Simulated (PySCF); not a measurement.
C₇H₁₂CuNO (Cu(acnac)(C2H4))

```yaml
atoms:
  - { symbol: Cu, position_ang: [-0.6998, -1.3448, 0.0070] }
  - { symbol: O, position_ang: [1.1830, -0.9469, -0.2240] }
  - { symbol: C, position_ang: [1.6414, 0.2336, -0.1922] }
  - { symbol: C, position_ang: [3.1332, 0.3672, -0.3995] }
  - { symbol: C, position_ang: [0.9031, 1.4080, 0.0179] }
  - { symbol: C, position_ang: [-0.4923, 1.4966, 0.2227] }
  - { symbol: C, position_ang: [-1.0688, 2.8814, 0.3791] }
  - { symbol: N, position_ang: [-1.3045, 0.4629, 0.2531] }
  - { symbol: H, position_ang: [3.3516, 1.0027, -1.2713] }
  - { symbol: H, position_ang: [3.6088, 0.8368, 0.4751] }
  - { symbol: H, position_ang: [3.5688, -0.6270, -0.5577] }
  - { symbol: H, position_ang: [1.4602, 2.3466, 0.0183] }
  - { symbol: H, position_ang: [-0.4180, 3.5164, 0.9964] }
  - { symbol: H, position_ang: [-2.0685, 2.8527, 0.8372] }
  - { symbol: H, position_ang: [-1.1573, 3.3639, -0.6077] }
  - { symbol: H, position_ang: [-2.2707, 0.7332, 0.4111] }
  - { symbol: C, position_ang: [-0.9358, -3.3287, -0.1571] }
  - { symbol: C, position_ang: [-2.1595, -2.7133, 0.0559] }
  - { symbol: H, position_ang: [-0.6084, -3.6064, -1.1641] }
  - { symbol: H, position_ang: [-0.3826, -3.7919, 0.6663] }
  - { symbol: H, position_ang: [-2.6103, -2.6869, 1.0536] }
  - { symbol: H, position_ang: [-2.8377, -2.5012, -0.7774] }
```

Geometry: PBE0-D3(BJ)/def2-SVP.

Computed with CAM-B3LYP/def2-SVPD, SCF density, gas phase in PySCF 2.14.0.

Q: What will maps of the electron density and electron localisation function show?

A: C–O (1.27 Å): ρ is about 2.9 e/Å³ halfway; the ELF peaks at about 0.90 between the atoms: a polar covalent bond.
C–N (1.31 Å): ρ is about 2.6 e/Å³ halfway; the ELF peaks at about 0.90 between the atoms, as expected for a covalent bond.
C–C (1.39 Å): ρ is about 2.1 e/Å³ halfway; the ELF peaks at about 0.95 between the atoms (a covalent bond).
Cu–N (1.92 Å): the density is about 0.69 e/Å³ at the midpoint; the ELF peaks at about 0.95 in the valence shell of N, 0.6 Å from its nucleus, and is about 0.20 at the midpoint.

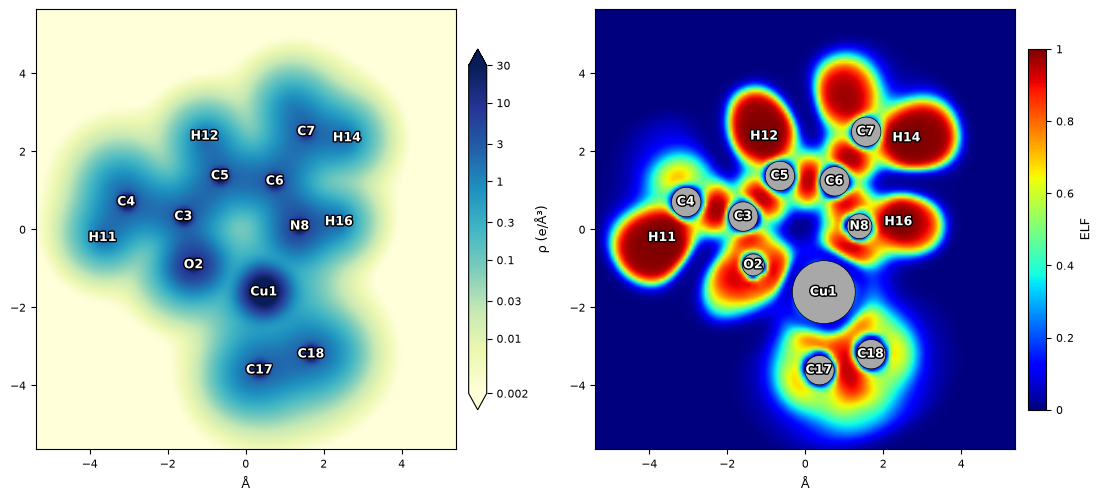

Computed electron density and electron localisation function on the plane of atoms O2, Cu1 and C18, in this order. Grey discs cover the atomic cores in the ELF map. 

Cost: the TDDFT CAM-B3LYP/def2-SVPD run behind this (22 atoms in its input) needed 2.3 min on 2 threads of Intel Xeon Platinum 8559C, with a peak memory of 2.3 GiB. The host was shared with other jobs, which can slow a run.
